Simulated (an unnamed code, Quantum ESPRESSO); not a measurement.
# Charging Os(0001), 4 layers, one monolayer of H on top sites, part 2 of 6

Wanted: the capacitance of Os(0001), 4 layers, one monolayer of H on top sites by the effective screening medium.

Quantum ESPRESSO 7.5; plane-wave DFT, PBE, GBRV ultrasoft pseudopotentials; geometry by the unnamed code with PAW datasets.

So far. Step 2 (Relaxation with the unnamed code): The relaxation lowers the energy by 18 meV an atom. Held were the atoms numbered 1 and 2; the forces quoted are those on the free ones.

### Step 3. SCF with pw.x: charge -0.0195 e

ESM with bc3 puts vacuum below and a metal electrode at the cell's upper end, z = c/2, which holds the counter charge and sets the zero of potential. tot_charge counts missing electrons, so a negative value adds electrons. The energies and forces that the log prints for charged cells are not used here.

Level of this step: plane-wave DFT, PBE, GBRV ultrasoft pseudopotentials (Quantum ESPRESSO 7.5).

Contents of q0.in:

```
&control
  prefix = 'q0'
  outdir = './out'
  pseudo_dir = './pseudo'
  calculation = 'scf'
  tprnfor = .true.
/
&system
  ibrav = 0
  nat = 5
  ntyp = 2
  ecutwfc = 40
  ecutrho = 200
  occupations = 'smearing'
  smearing = 'mv'
  degauss = 0.02
  assume_isolated = 'esm'
  esm_bc = 'bc3'
  tot_charge = -0.0195
/
&electrons
  conv_thr = 1e-08
  mixing_beta = 0.4
  electron_maxstep = 120
  mixing_mode = 'local-TF'
/
ATOMIC_SPECIES
  Os  190.2300  os_pbe_v1.2.uspp.F.UPF
  H   1.0080  h_pbe_v1.4.uspp.F.UPF
CELL_PARAMETERS angstrom
  2.74000000001769 0.00000000000000 0.00000000000000
  1.37000000000884 2.37290960638468 0.00000000000000
  0.00000000000000 0.00000000000000 24.48969000000000
ATOMIC_POSITIONS crystal
  Os  0.666666666667 0.666666666667 -0.119650732986
  Os  0.000000000000 0.000000000000 -0.031318459286
  Os  0.666666666667 0.666666666667 0.056804528220
  Os  -0.000000000000 0.000000000000 0.144660346674
  H   -0.000000000000 0.000000000000 0.211526130347
K_POINTS automatic
  12 12 1 0 0 0
```

Command:

```console
> OMP_NUM_THREADS=1 mpirun -n 4 pw.x -nk 4 -in q0.in > q0.out
```

What it wrote:

```text
Program PWSCF v.7.5 starts
[citation notice left out]

     Parallel version (MPI & OpenMP), running on       4 processor cores
     Number of MPI processes:                 4
     Threads/MPI process:                     1

     MPI processes distributed on     1 nodes
[...]
Current dimensions of program PWSCF are:
     Max number of different atomic species (ntypx) = 10
     Max number of k-points (npk) =  40000
     Max angular momentum in pseudopotentials (lmaxx) =  4
     Message from routine setup:
     using ibrav=0 with symmetry is DISCOURAGED, use correct ibrav instead

     K-points division:     npool     =       4
     Subspace diagonalization in iterative solution of the eigenvalue problem:
     a serial algorithm will be used

     G-vector sticks info
     --------------------
     sticks:   dense  smooth     PW     G-vecs:    dense   smooth      PW
     Sum         367     301     91                51371    36919    6785

     Using Slab Decomposition

     bravais-lattice index     =            0
     lattice parameter (alat)  =       5.1778  a.u.
     unit-cell volume          =    1074.5129 (a.u.)^3
     number of atoms/cell      =            5
     number of atomic types    =            2
     number of electrons       =        65.02
     number of Kohn-Sham states=           39
     kinetic-energy cutoff     =      40.0000  Ry
     charge density cutoff     =     200.0000  Ry
     scf convergence threshold =      1.0E-08
     mixing beta               =       0.4000
     number of iterations used =            8  local-TF  mixing
     Exchange-correlation=  SLA  PW   PBX  PBC
                           (   1   4   3   4   0   0   0)

     Effective Screening Medium Method
     =================================
     Boundary Conditions: Vacuum-Slab-Metal
     total charge in unit cell        =  -0.0195
     grid points for fit at edges     =        4

     celldm(1)=   5.177850  celldm(2)=   0.000000  celldm(3)=   0.000000
     celldm(4)=   0.000000  celldm(5)=   0.000000  celldm(6)=   0.000000

     crystal axes: (cart. coord. in units of alat)
               a(1) = (   1.000000   0.000000   0.000000 )
               a(2) = (   0.500000   0.866025   0.000000 )
               a(3) = (   0.000000   0.000000   8.937843 )

     reciprocal axes: (cart. coord. in units 2 pi/alat)
               b(1) = (  1.000000 -0.577350  0.000000 )
               b(2) = (  0.000000  1.154701  0.000000 )
               b(3) = (  0.000000  0.000000  0.111884 )

     PseudoPot. # 1 for Os read from file:
     ./pseudo/os_pbe_v1.2.uspp.F.UPF
     Pseudo is Ultrasoft + core correction, Zval = 16.0
     Generated by new atomic code, or converted to UPF format
     Using radial grid of  983 points,  8 beta functions with:
                l(1) =   0
                l(2) =   0
                l(3) =   1
                l(4) =   1
                l(5) =   2
                l(6) =   2
                l(7) =   3
                l(8) =   3
     Q(r) pseudized with  8 coefficients,  rinner =    1.150   1.150   1.150
                                                       1.150   1.150   1.150
                                                       1.150

     PseudoPot. # 2 for H  read from file:
     ./pseudo/h_pbe_v1.4.uspp.F.UPF
     Pseudo is Ultrasoft, Zval =  1.0
     Generated by new atomic code, or converted to UPF format
     Using radial grid of  615 points,  2 beta functions with:
                l(1) =   0
                l(2) =   0
     Q(r) pseudized with  8 coefficients,  rinner =    0.700

     atomic species   valence    mass     pseudopotential
     Os               16.00   190.23000     Os( 1.00)
     H                 1.00     1.00800     H ( 1.00)

      6 Sym. Ops. (no inversion) found

   Cartesian axes

     site n.     atom                  positions (alat units)
         1        Os     tau(   1) = (   1.0000000   0.5773503  -1.0694195  )
         2        Os     tau(   2) = (   0.0000000   0.0000000  -0.2799195  )
         3        Os     tau(   3) = (   1.0000000   0.5773503   0.5077100  )
         4        Os     tau(   4) = (   0.0000000   0.0000000   1.2929515  )
         5        H      tau(   5) = (   0.0000000   0.0000000   1.8905874  )

     number of k points=    19  Marzari-Vanderbilt smearing, width (Ry)=  0.0200
                       cart. coord. in units 2pi/alat
        k(    1) = (   0.0000000   0.0000000   0.0000000), wk =   0.0138889
        k(    2) = (   0.0000000   0.0962250   0.0000000), wk =   0.0833333
        k(    3) = (   0.0000000   0.1924501   0.0000000), wk =   0.0833333
        k(    4) = (   0.0000000   0.2886751   0.0000000), wk =   0.0833333
        k(    5) = (   0.0000000   0.3849002   0.0000000), wk =   0.0833333
        k(    6) = (   0.0000000   0.4811252   0.0000000), wk =   0.0833333
        k(    7) = (   0.0000000  -0.5773503   0.0000000), wk =   0.0416667
        k(    8) = (   0.0833333   0.1443376   0.0000000), wk =   0.0833333
        k(    9) = (   0.0833333   0.2405626   0.0000000), wk =   0.1666667
        k(   10) = (   0.0833333   0.3367877   0.0000000), wk =   0.1666667
[...]
k(   19) = (   0.3333333  -0.5773503   0.0000000), wk =   0.0277778

     Dense  grid:    51371 G-vectors     FFT dimensions: (  24,  24, 216)

     Smooth grid:    36919 G-vectors     FFT dimensions: (  24,  24, 192)

     Initial potential from superposition of free atoms

     starting charge      62.9998, renormalised to      65.0195

     negative rho (up, down):  5.084E-01 0.000E+00
     Starting wfcs are   53 randomized atomic wfcs

     Self-consistent Calculation

     iteration #  1     ecut=    40.00 Ry     beta= 0.40
     Davidson diagonalization with overlap
     ethr =  1.00E-02,  avg # of iterations =  1.9

     negative rho (up, down):  5.049E-01 0.000E+00

     total energy              =    -795.30573869 Ry
     estimated scf accuracy    <       1.14785235 Ry

     iteration #  2     ecut=    40.00 Ry     beta= 0.40
[...]
negative rho (up, down):  5.044E-01 0.000E+00

[...]
total energy              =    -795.23998080 Ry
     estimated scf accuracy    <       0.55908296 Ry

     iteration #  3     ecut=    40.00 Ry     beta= 0.40
[...]
negative rho (up, down):  5.068E-01 0.000E+00

[...]
total energy              =    -795.33593817 Ry
     estimated scf accuracy    <       0.00099333 Ry

     iteration # 10     ecut=    40.00 Ry     beta= 0.40
[...]
c_bands:  2 eigenvalues not converged
     c_bands:  2 eigenvalues not converged
[...]
negative rho (up, down):  5.072E-01 0.000E+00

[...]
total energy              =    -795.33586086 Ry
     estimated scf accuracy    <       0.00133641 Ry

     iteration # 11     ecut=    40.00 Ry     beta= 0.40
[...]
c_bands:  1 eigenvalues not converged
[...]
negative rho (up, down):  5.072E-01 0.000E+00

[...]
total energy              =    -795.33588163 Ry
     estimated scf accuracy    <       0.00078960 Ry

     iteration # 12     ecut=    40.00 Ry     beta= 0.40
[...]
negative rho (up, down):  5.045E-01 0.000E+00

[...]
total energy              =    -795.33533836 Ry
     estimated scf accuracy    <       0.00075617 Ry

     iteration # 13     ecut=    40.00 Ry     beta= 0.40
[...]
negative rho (up, down):  5.035E-01 0.000E+00

[...]
total energy              =    -795.33493866 Ry
     estimated scf accuracy    <       0.00014174 Ry

     iteration # 14     ecut=    40.00 Ry     beta= 0.40
[...]
negative rho (up, down):  5.035E-01 0.000E+00

[...]
total energy              =    -795.33508397 Ry
     estimated scf accuracy    <       0.00042145 Ry

[...]
iteration # 26     ecut=    40.00 Ry     beta= 0.40
[...]
negative rho (up, down):  5.028E-01 0.000E+00

[...]
total energy              =    -795.33534590 Ry
     estimated scf accuracy    <       0.00000079 Ry

     iteration # 27     ecut=    40.00 Ry     beta= 0.40
[...]
negative rho (up, down):  5.027E-01 0.000E+00

[...]
total energy              =    -795.33534322 Ry
     estimated scf accuracy    <       0.00000029 Ry

     iteration # 28     ecut=    40.00 Ry     beta= 0.40
[...]
negative rho (up, down):  5.027E-01 0.000E+00

[...]
total energy              =    -795.33533880 Ry
     estimated scf accuracy    <       0.00000008 Ry

     iteration # 29     ecut=    40.00 Ry     beta= 0.40
[...]
negative rho (up, down):  5.027E-01 0.000E+00

[...]
total energy              =    -795.33532497 Ry
     estimated scf accuracy    <       0.00000006 Ry

     iteration # 30     ecut=    40.00 Ry     beta= 0.40
[...]
negative rho (up, down):  5.027E-01 0.000E+00

[...]
total energy              =    -795.33534250 Ry
     estimated scf accuracy    <       0.00000006 Ry

     iteration # 31     ecut=    40.00 Ry     beta= 0.40
[...]
negative rho (up, down):  5.027E-01 0.000E+00

[...]
total energy              =    -795.33533875 Ry
     estimated scf accuracy    <       0.00000003 Ry

     iteration # 32     ecut=    40.00 Ry     beta= 0.40
[...]
negative rho (up, down):  5.027E-01 0.000E+00

[...]
total energy              =    -795.33533360 Ry
     estimated scf accuracy    <       0.00000002 Ry

     iteration # 33     ecut=    40.00 Ry     beta= 0.40
[...]
negative rho (up, down):  5.027E-01 0.000E+00

[...]
End of self-consistent calculation

          k = 0.0000 0.0000 0.0000 (  4569 PWs)   bands (ev):

   -89.1377 -88.9289 -88.6882 -88.6086 -48.8593 -48.3937 -48.1378 -48.1378
   -47.9636 -47.9181 -47.9181 -47.7762 -47.6430 -47.6430 -47.5902 -47.5902
   -12.6515 -11.1362  -9.8434  -9.7590  -7.4609  -5.5341  -5.5341  -5.3262
    -5.3080  -5.3080  -5.2999  -4.6270  -4.6270  -4.4834  -4.4834  -3.9231
    -3.1056  -3.1056  -2.2867  -1.8499  -1.8499  -0.8743  -0.8724

          k = 0.0000 0.0962 0.0000 (  4567 PWs)   bands (ev):

   -89.1336 -88.9253 -88.6846 -88.6050 -48.8426 -48.3999 -48.1799 -48.1511
   -48.0063 -47.9297 -47.9209 -47.7819 -47.6883 -47.6542 -47.6349 -47.6011
   -12.3801 -10.8789  -9.5798  -9.4837  -7.4015  -5.8280  -5.6967  -5.5862
    -5.3222  -5.1500  -5.1257  -4.7543  -4.5765  -4.4380  -4.2841  -4.0500
    -3.3662  -3.1867  -2.8274  -1.9282  -1.8151  -0.8787  -0.5747

          k = 0.0000 0.1925 0.0000 (  4569 PWs)   bands (ev):

   -89.1225 -88.9152 -88.6748 -88.5954 -48.7972 -48.4502 -48.2659 -48.1873
   -48.1217 -47.9614 -47.9273 -47.8247 -47.7985 -47.7355 -47.6848 -47.6310
   -11.6318 -10.2093  -8.9279  -8.7706  -7.3183  -6.3166  -6.2361  -6.1438
    -5.3745  -5.1615  -4.7757  -4.7121  -4.5652  -4.4828  -4.0276  -3.8871
    -3.6996  -3.0781  -3.0424  -2.0571  -1.6679  -0.9117  -0.2964

          k = 0.0000 0.2887 0.0000 (  4581 PWs)   bands (ev):

   -89.1072 -88.9015 -88.6614 -88.5822 -48.7410 -48.5894 -48.3615 -48.2362
   -48.2304 -48.0045 -47.9982 -47.9426 -47.8972 -47.7842 -47.7264 -47.6716
   -10.6399  -9.5119  -8.4694  -8.2248  -7.3827  -6.7711  -6.6078  -6.1636
    -5.7068  -5.2464  -4.7688  -4.6688  -4.5778  -4.0929  -3.9433  -3.3392
    -2.8058  -2.7881  -2.2760  -1.9102  -1.3230  -0.9276  -0.1306

          k = 0.0000 0.3849 0.0000 (  4615 PWs)   bands (ev):

   -89.0919 -88.8878 -88.6480 -88.5689 -48.7638 -48.7071 -48.4674 -48.3128
   -48.2846 -48.1349 -48.0474 -48.0346 -47.9255 -47.8076 -47.7676 -47.7120
    -9.8753  -9.3199  -8.6222  -8.3746  -7.5258  -7.1629  -6.8240  -5.9812
    -5.1050  -5.0531  -4.9425  -4.2329  -3.8436  -3.7988  -3.3734  -2.4819
    -1.9701  -1.6999  -1.2134  -1.0898  -0.7458  -0.7448   0.0042

          k = 0.0000 0.4811 0.0000 (  4621 PWs)   bands (ev):

   -89.0807 -88.8777 -88.6381 -88.5592 -48.8847 -48.7528 -48.5009 -48.3993
   -48.3196 -48.2223 -48.0786 -48.0643 -47.9433 -47.8234 -47.7977 -47.7413
    -9.6591  -9.4836  -8.9677  -8.4367  -7.7044  -7.5567  -6.8567  -5.8519
    -5.2804  -5.0625  -4.3054  -3.8646  -3.2956  -2.6036  -2.0632  -1.9346
    -0.7953  -0.6628  -0.4703  -0.2157  -0.0061   0.2487   0.4249

[...]
the Fermi energy is    -2.3699 ev

!    total energy              =    -795.33533270 Ry
     estimated scf accuracy    <          7.2E-09 Ry
     smearing contrib. (-TS)   =       0.00111169 Ry
     internal energy E=F+TS    =    -795.33644439 Ry

     The total energy is F=E-TS. E is the sum of the following terms:
     one-electron contribution =  -90145.89846723 Ry
     hartree contribution      =   45052.80493968 Ry
     xc contribution           =    -150.34304798 Ry
     ewald contribution        =   44448.10013113 Ry

     convergence has been achieved in  33 iterations

     negative rho (up, down):  5.027E-01 0.000E+00

     Forces acting on atoms (cartesian axes, Ry/au):

     atom    1 type  1   force =     0.00000000    0.00000000    0.01768582
     atom    2 type  1   force =     0.00000000    0.00000000   -0.01678584
     atom    3 type  1   force =     0.00000000    0.00000000    0.00087109
     atom    4 type  1   force =     0.00000000    0.00000000   -0.00196168
     atom    5 type  2   force =     0.00000000    0.00000000    0.00078632

     Total force =     0.024490     Total SCF correction =     0.000892

[...]
=------------------------------------------------------------------------------=
   JOB DONE.
=------------------------------------------------------------------------------=
[...]
```

This step gave:

| Item | Value |
| --- | --- |
| Fermi energy | -2.370 eV |
| vacuum line at the lower end of the cell, over the Fermi level | 5.398 eV |
| slope of the potential above | -0.5423 eV/Å |
| vacuum line at the upper end of the cell, over the Fermi level | 2.369 eV |

The potential energy, planar mean oscillates, so the rows of the table below give means over windows of 1.13 Å about each position, cut where the curve ends. Its maxima inside the range that stand out by 2 % of the span (Å: eV): -3.0: -10.6, -1.8: -2.81, -0.8: -11.2, 0.3: -3.00, 1.4: -11.0, 2.5: -2.91, 3.5: -10.6, 6.3: 5.42. Its minima: -3.3: -13.6, -2.5: -14.0, -1.1: -14.3, -0.3: -14.4, 1.0: -14.2, 1.8: -14.2, 3.2: -13.9, 4.0: -13.6.

Electrostatic potential energy of an electron; zero at the Fermi level. Table of potential energy, planar mean by z; means over each step:

```
 z (Å)  potential energy, planar mean (eV)
-11.68                                5.40
-10.55                                5.40
 -9.42                                5.40
 -8.29                                5.40
 -7.16                                5.40
 -6.03                                5.36
 -4.90                                4.71
 -3.77                               -5.02
 -2.64                               -11.2
 -1.51                               -8.36
 -0.38                               -10.9
  0.75                               -9.04
  1.88                               -9.95
  3.01                               -9.56
  4.14                               -7.60
  5.27                                3.19
  6.40                                5.33
  7.53                                4.92
  8.66                                4.31
  9.79                                3.70
 10.92                                3.09
 12.05                                2.61
```

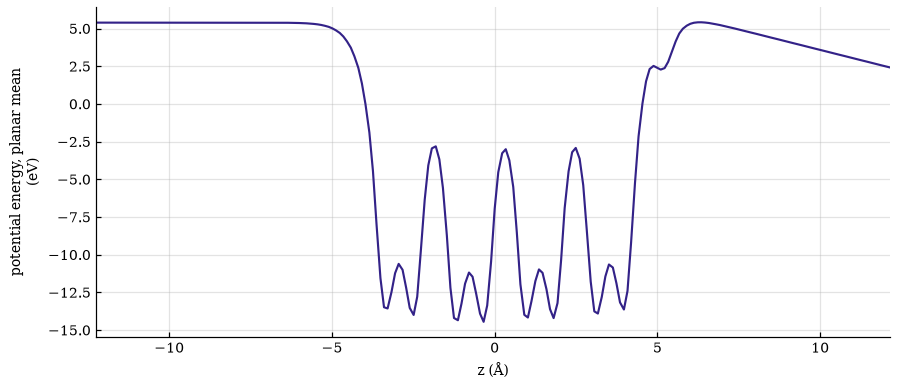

Potential energy, planar mean against z.

The run needed 33 iterations to bring the estimated error under 1e-08 Ry.

Inside the slab this potential holds the local part of the pseudopotentials, which can be repulsive at the nuclei; only its value in the vacuum has a meaning of its own.

Gauss's law asks for a slope of 180.95 q/A = -0.543 eV/Å in the gap; the run gives -0.542.

(Continued in part 3 of 6.)

[Logs are printed without paths, hosts, clocks, repeated set-up lines and the standing remarks that a program may print on its own settings, such as how far it seeks lower states.]

[Hosts, paths, dates, database ids (printed as entryN), source tags and the programs' standing remarks are cut or masked in the printed files.]

[Maps of the electrostatic potential energy from the unnamed code leave out the sawtooth potential of an applied field or a dipole correction, so their vacuum need not be flat; planar profiles and work functions include it.]
